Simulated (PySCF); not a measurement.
# Atomic calculation, with input and output: Au⁺

- system: Au⁺, configuration 1s2 2s2 2p6 3s2 3p6 3d10 4s2 4p6 4d10 4f14 5s2 5p6 5d9 6p1, multiplicity 3.
- method: unrestricted BLYP, def2-QZVPPD with ECP60, scalar-relativistic core potential (PySCF)

### Input file
```python
from pyscf import gto, scf, dft, mp, cc
import basis_set_exchange as bse
txt = bse.get_basis("def2-QZVPPD", elements=["Au"], fmt="nwchem", header=False)
cut = txt.index("\nECP")
mol = gto.M(atom="Au 0 0 0", charge=1, spin=2, symmetry="D2h",
            basis=gto.basis.parse(txt[:cut]),
            ecp={"Au": gto.basis.parse_ecp(txt[cut:])})
mf = dft.UKS(mol, xc="BLYP")
mf.irrep_nelec = {'Ag': (3, 2), 'B1g': (1, 1), 'B2g': (1, 1), 'B3g': (1, 1), 'B1u': (2, 1), 'B2u': (1, 1), 'B3u': (1, 1)}
mf.kernel()
```

The script is an equivalent of what the driver set up; the driver started from orbitals of its own, so the log can be shorter than this script's would be, and it computed the properties (radii, ⟨L²⟩, response) afterwards. It held the occupations shell by shell, which the script's counts by irreducible representation don't always enforce.

The run was one of a batch that the task file lists, launched with:
```bash
OMP_NUM_THREADS=1 python <driver script> TASK.json OUT
```

### Log (extracts)
```
damping factor = 0
level_shift factor = 0
DIIS = <class 'pyscf.scf.diis.CDIIS'>
diis_start_cycle = 1
diis_space = 10
diis_damp = 0
SCF conv_tol = 1e-09
SCF conv_tol_grad = None
number electrons alpha = 10  beta = 8
XC functionals = BLYP
    A. D. Becke.,  Phys. Rev. A 38, 3098 (1988)
    C. Lee, W. Yang, and R. G. Parr.,  Phys. Rev. B 37, 785 (1988)
    B. Miehlich, A. Savin, H. Stoll, and H. Preuss.,  Chem. Phys. Lett. 157, 200 (1989)
cycle= 1 E= -135.014222987643  delta_E= -0.0143  |g|= 0.0542  |ddm|= 0.355
cycle= 2 E= -135.014322633833  delta_E= -9.96e-05  |g|= 0.0529  |ddm|= 0.0582
cycle= 3 E= -135.015147905998  delta_E= -0.000825  |g|= 0.00376  |ddm|= 0.0282
cycle= 4 E= -135.015151099822  delta_E= -3.19e-06  |g|= 0.000334  |ddm|= 0.00263
cycle= 5 E= -135.015151138243  delta_E= -3.84e-08  |g|= 5.21e-05  |ddm|= 0.000251
cycle= 6 E= -135.015151139263  delta_E= -1.02e-09  |g|= 9.46e-07  |ddm|= 4.24e-05
cycle= 7 E= -135.015151139263  delta_E= -4.26e-13  |g|= 4.43e-08  |ddm|= 1.02e-06
converged SCF energy = -135.015151139263  <S^2> = 2.0004016  2S+1 = 3.0002677
```

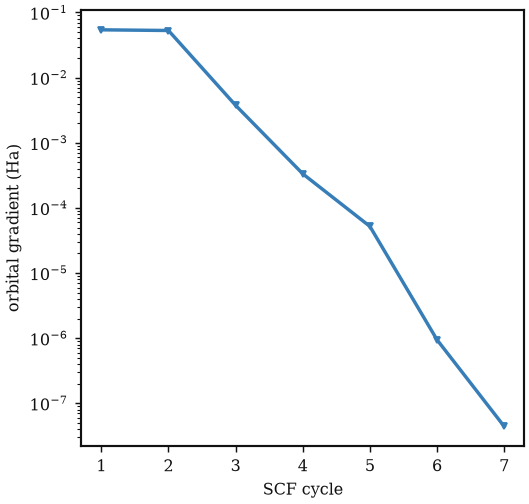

Fig. 1: Convergence: orbital gradient against the SCF cycle. The residual falls almost steadily, with no more than small rises or pauses. It goes from 0.054 to 4.4×10⁻⁸ in 7 steps.

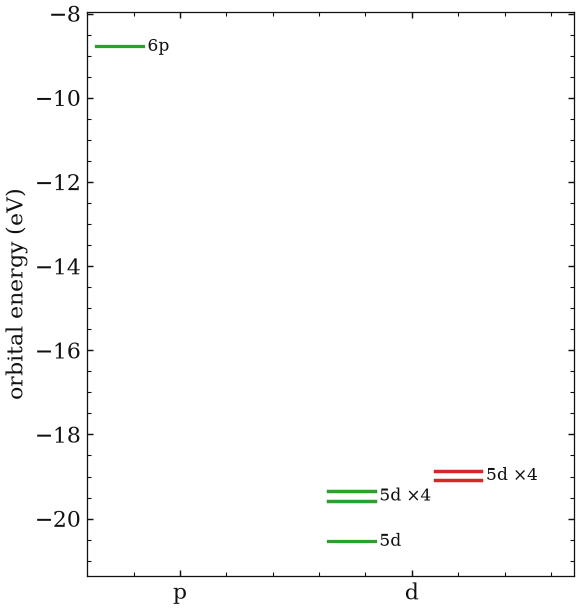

Fig. 2: Orbital energies of the mean field, from the top down to −20.5 eV, by angular momentum, α spin at the left of each column and β at the right; ×n counts the orbitals under one label. Empty levels that the record names by l alone aren't drawn. The highest filled orbital is 6p α at −8.78 eV, the lowest empty one d β at −18.4 eV.

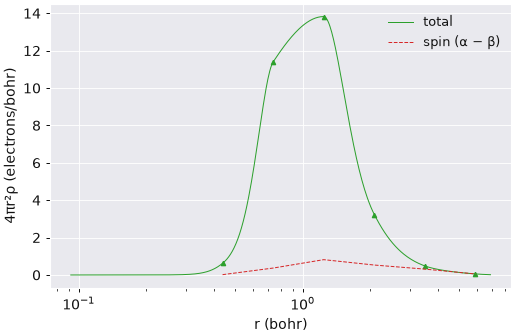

Fig. 3: Spherically averaged radial density 4πr²ρ of the mean field (valence electrons alone, under a core potential) and its spin part; markers are the stored points, which are sparse, and the line is a monotone interpolation between them. The largest stored value is 13.8 electrons/bohr at r = 1.2 bohr. Root-mean-square radii of the shells: 5s 0.993, 5p 1.15, 5d 1.66, 6p 3.69 bohr.

### Summary

| quantity | value |
| --- | --- |
| outcome | converged |
| total energy (valence electrons, under a core potential) | −135.015151 hartree |
| ⟨S²⟩ | 2.000 |
| ⟨L²⟩ | 8.02 |
| SCF iterations | 7 |
| hardware | 1 thread of Arm Neoverse V2, 23 GiB of memory available, shared host |
| wall time | 1.4 s |

### Notes

The driver held the occupations shell by shell, and empty s levels lie below the filled 6p. This is not the ground configuration of the species. ⟨L²⟩ departs from that of the intended term, so the determinant mixes terms.
